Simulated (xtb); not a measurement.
# GFN2-xTB run of C3H6NO (SMILES [O]N1CCC1)

What is the energy change on altering one bond length of C3H6NO at GFN2-xTB? 

The calculation is run with xtb 6.7.1.

4 further runs of the same task are left out: 2 that didn't finish, 2 set aside as unsound or not needed.

### Step 1. The molecule

The species is C3H6NO (11 atoms), meant as a doublet with charge 0. As SMILES, `[O]N1CCC1`. The coordinates come from a GFN2-xTB relaxation.

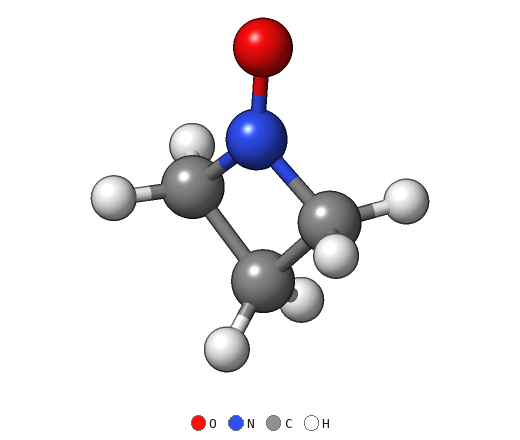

The structure, seen from a chosen angle (oxygen red, nitrogen blue, carbon grey, hydrogen white).

### Step 2. Energy and gradient at GFN2-xTB

xtb.inp reads:

```
$chrg 0
$spin 1
$end
```

struc.xyz reads:

```xyz
11

O     -0.52272000     1.89876000    -1.23770000
N     -0.10760000     0.88922000    -0.60682000
C      0.16528000     0.69504000     0.80242000
C      0.18762000    -0.81867000     0.54117000
C     -0.17613000    -0.52267000    -0.92191000
H     -0.63544000     1.05598000     1.45496000
H      1.10713000     1.14805000     1.12341000
H      1.16087000    -1.28223000     0.67593000
H     -0.56184000    -1.38353000     1.08843000
H      0.55243000    -0.82977000    -1.67703000
H     -1.16961000    -0.85019000    -1.24287000
```

On the command line:

```sh
$ xtb struc.xyz -I xtb.inp --gfn2 --grad --json | tee run.log
```

Output:

```text
* xtb version 6.7.1
[...]
          :  # basis functions                  26          :
[...]
          :  # electrons                        29          :
[...]
          :  Hamiltonian                  GFN2-xTB          :
[...]
          :  net charge                          0          :
          :  unpaired electrons                  1          :
[...]
   *** convergence criteria satisfied after 10 iterations ***
[...]
         ::                     SUMMARY                     ::
         :::::::::::::::::::::::::::::::::::::::::::::::::::::
         :: total energy             -16.363198058857 Eh    ::
         :: gradient norm              0.000384456964 Eh/a0 ::
         :: HOMO-LUMO gap              6.893246922381 eV    ::
         ::.................................................::
         :: SCC energy               -16.523361675276 Eh    ::
         :: -> isotropic ES            0.032085761236 Eh    ::
         :: -> anisotropic ES          0.000012979627 Eh    ::
         :: -> anisotropic XC          0.004059129129 Eh    ::
         :: -> dispersion             -0.005173000467 Eh    ::
         :: repulsion energy           0.160163616419 Eh    ::
         :: add. restraining           0.000000000000 Eh    ::
         :: total charge               0.000000000000 e     ::
         :::::::::::::::::::::::::::::::::::::::::::::::::::::
[...]
        15        1.0000           -0.3112535              -8.4696 (HOMO)
        16                         -0.0579313              -1.5764 (LUMO)
[...]
     #   Z          covCN         q      C6AA      α(0)
     1   8          0.923    -0.422    22.097     6.304
     2   7          2.952     0.171    18.373     6.366
     3   6          3.957    -0.026    20.974     6.507
     4   6          4.012    -0.072    21.786     6.631
     5   6          3.957    -0.026    20.974     6.507
     6   1          0.924     0.066     2.127     2.281
     7   1          0.924     0.065     2.141     2.288
     8   1          0.925     0.056     2.243     2.342
     9   1          0.925     0.057     2.239     2.340
    10   1          0.924     0.065     2.141     2.288
    11   1          0.924     0.066     2.127     2.281
[...]
     #   Z sym  total        # sym  WBO       # sym  WBO       # sym  WBO
 ---------------------------------------------------------------------------
     1   8      1.674 --     2      1.473
     2   7      3.494 --     1      1.473     5      0.983     3      0.983
     3   6      3.978 --     4      1.001     2      0.983     7      0.960
                             6      0.958
     4   6      3.988 --     3      1.001     5      1.001     8      0.981
                             9      0.981
     5   6      3.978 --     4      1.001     2      0.983    10      0.960
                            11      0.958
     6   1      0.995 --     3      0.958
     7   1      0.995 --     3      0.960
     8   1      0.997 --     4      0.981
     9   1      0.997 --     4      0.981
    10   1      0.995 --     5      0.960
[...]
molecular dipole:
                 x           y           z       tot (Debye)
 q only:        0.399      -1.345       0.871
   full:        0.388      -1.459       0.954       4.539
molecular quadrupole (traceless):
[...]
          | TOTAL ENERGY              -16.363198058857 Eh   |
          | GRADIENT NORM               0.000384456964 Eh/α |
          | HOMO-LUMO GAP               6.893246922381 eV   |
           -------------------------------------------------
[...]
```

Standard error:

```text
normal termination of xtb
```

It took 0.026 s on 1 thread of Arm Neoverse V1, shared host.

### Step 3. The distorted shape: the energy at GFN2-xTB

xcontrol reads:

```
$chrg 0
$spin 1
$end
```

geom.xyz reads:

```xyz
11

O     -0.44988     1.86806    -1.31320
N     -0.03476     0.85852    -0.68232
C      0.23812     0.66434     0.72692
C      0.26046    -0.84937     0.46568
C     -0.10329    -0.55337    -0.99740
H     -0.56260     1.02528     1.37946
H      1.17997     1.11735     1.04792
H      1.23371    -1.31293     0.60044
H     -0.48900    -1.41423     1.01293
H      0.55243    -0.82977    -1.67703
H     -1.09677    -0.88089    -1.31836
```

On the command line:

```sh
$ xtb geom.xyz --cma -I xcontrol --gfn 2 --sp --parallel 1 > out.txt
```

Output:

```text
* xtb version 6.7.1
[...]
          :  # basis functions                  26          :
[...]
          :  # electrons                        29          :
[...]
          :  Hamiltonian                  GFN2-xTB          :
[...]
          :  net charge                          0          :
          :  unpaired electrons                  1          :
[...]
   *** convergence criteria satisfied after 10 iterations ***
[...]
         ::                     SUMMARY                     ::
         :::::::::::::::::::::::::::::::::::::::::::::::::::::
         :: total energy             -16.354718373877 Eh    ::
         :: gradient norm              0.125126160859 Eh/a0 ::
         :: HOMO-LUMO gap              6.875278342018 eV    ::
         ::.................................................::
         :: SCC energy               -16.535916130846 Eh    ::
         :: -> isotropic ES            0.032307589301 Eh    ::
         :: -> anisotropic ES          0.000022801377 Eh    ::
         :: -> anisotropic XC          0.003520672405 Eh    ::
         :: -> dispersion             -0.005173518534 Eh    ::
         :: repulsion energy           0.181197756969 Eh    ::
         :: add. restraining           0.000000000000 Eh    ::
         :: total charge               0.000000000000 e     ::
         :::::::::::::::::::::::::::::::::::::::::::::::::::::
[...]
        15        1.0000           -0.3106700              -8.4538 (HOMO)
        16                         -0.0580082              -1.5785 (LUMO)
[...]
     #   Z          covCN         q      C6AA      α(0)
     1   8          0.923    -0.423    22.112     6.306
     2   7          2.952     0.168    18.424     6.375
     3   6          3.957    -0.027    20.976     6.508
     4   6          4.012    -0.072    21.802     6.633
     5   6          3.963    -0.032    21.068     6.522
     6   1          0.924     0.066     2.128     2.281
     7   1          0.924     0.065     2.145     2.290
     8   1          0.925     0.055     2.254     2.348
     9   1          0.925     0.056     2.245     2.343
    10   1          0.930     0.080     1.980     2.200
    11   1          0.924     0.064     2.158     2.297
[...]
     #   Z sym  total        # sym  WBO       # sym  WBO       # sym  WBO
 ---------------------------------------------------------------------------
     1   8      1.674 --     2      1.474
     2   7      3.490 --     1      1.474     3      0.984     5      0.980
     3   6      3.978 --     4      1.001     2      0.984     7      0.961
                             6      0.958
     4   6      3.988 --     3      1.001     5      1.000     8      0.982
                             9      0.981
     5   6      3.978 --     4      1.000     2      0.980    10      0.966
                            11      0.957
     6   1      0.995 --     3      0.958
     7   1      0.995 --     3      0.961
     8   1      0.997 --     4      0.982
     9   1      0.997 --     4      0.981
    10   1      0.993 --     5      0.966
[...]
molecular dipole:
                 x           y           z       tot (Debye)
 q only:       -1.651       0.029      -0.100
   full:       -1.787       0.029      -0.060       4.546
molecular quadrupole (traceless):
[...]
          | TOTAL ENERGY              -16.354718373877 Eh   |
          | GRADIENT NORM               0.125126160859 Eh/α |
          | HOMO-LUMO GAP               6.875278342018 eV   |
           -------------------------------------------------
[...]
```

Standard error:

```text
normal termination of xtb
```

Run time: 0.022 s. Hardware: 1 thread of Arm Neoverse V1, shared host.

### Step 4. Outcome

Level: GFN2-xTB.

```
                                                          quantity          value
                                         first shape: total energy   -16.36320 Eh
                                        first shape: dipole moment         4.54 D
                          first shape: HOMO energy (partly filled)       -8.47 eV
                                          first shape: LUMO energy       -1.58 eV
                                    first shape: dispersion energy  -13.58 kJ/mol
                             first shape: largest force on an atom     0.013 eV/Å
                       first shape: mean polarisability (D4 model)     46.1 bohr³
                                     distorted shape: total energy   -16.35472 Eh
                                    distorted shape: dipole moment         4.55 D
                      distorted shape: HOMO energy (partly filled)       -8.45 eV
                                      distorted shape: LUMO energy       -1.58 eV
                                distorted shape: dispersion energy  -13.58 kJ/mol
                   distorted shape: mean polarisability (D4 model)     46.1 bohr³
energy change with the C5–H10 bond shortened from 1.093 to 0.984 Å       0.231 eV
```

In words: With the C5–H10 bond shortened from 1.093 to 0.984 Å the energy rises by 0.23 eV (5.3 kcal/mol).
